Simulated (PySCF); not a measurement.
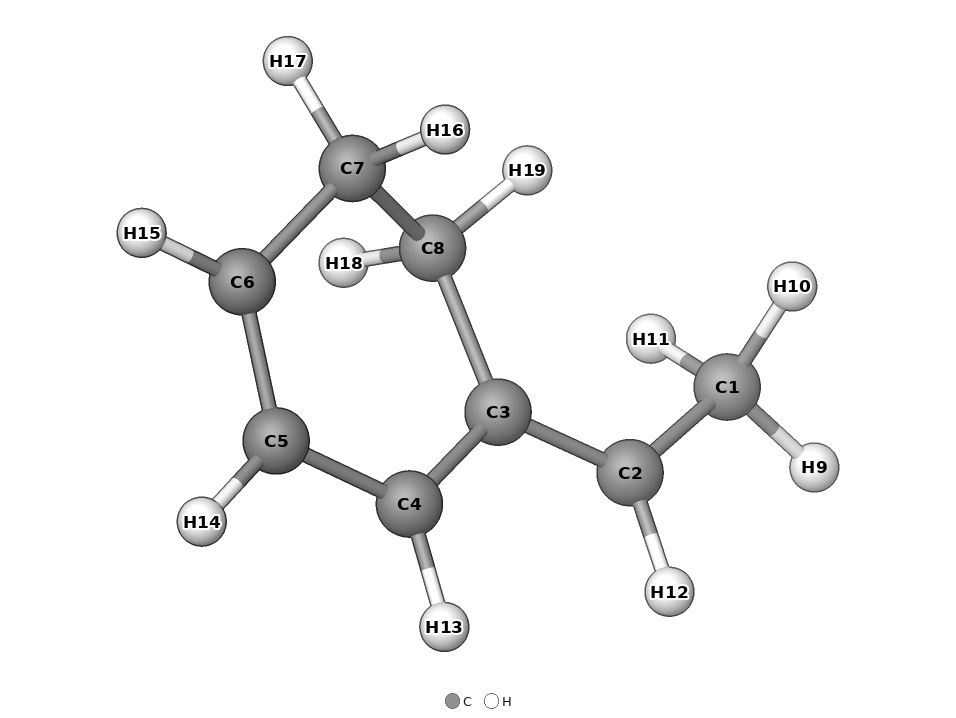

The species is neutral and a spin doublet. The geometry was computed by an optimisation with GFN2-xTB. No frequency run is at hand to confirm it as a minimum. Level of theory: UKS B3LYP, pcH-1 on C H, non-relativistic (PySCF 2.14.0). Fermi-contact and spin-dipolar terms alone, no spin-orbit part.

> Which nucleus has the largest dipolar (anisotropic) hyperfine coupling?

13C at C4: principal values −43.0, −41.6, 84.6 MHz.

List the isotropic and dipolar parts for the nuclei with the largest dipolar parts, one of each equivalent set.

| atom | isotope | a_iso (MHz) | dipolar part (MHz) |
| --- | --- | --- | --- |
| C4 | 13C | 48.6 | −43.0, −41.6, 84.6 |
| C6 | 13C | 43.1 | −39.1, −37.4, 76.5 |
| C2 | 13C | 39.0 | −35.1, −34.2, 69.3 |
| C5 | 13C | −39.0 | −25.5, 10.6, 15.0 |
| C3 | 13C | −38.2 | −24.4, 10.4, 14.1 |
| H13 | 1H | −34.5 | −18.6, −1.2, 19.8 |
| H15 | 1H | −31.9 | −18.9, −0.2, 19.0 |
| H12 | 1H | −27.4 | −13.8, −1.6, 15.5 |

Timing: the PySCF run behind this (19 atoms in its input) took 86 s on one thread of Arm Neoverse V2, with a peak memory of 1 GiB. The host was shared, so the time is rough.
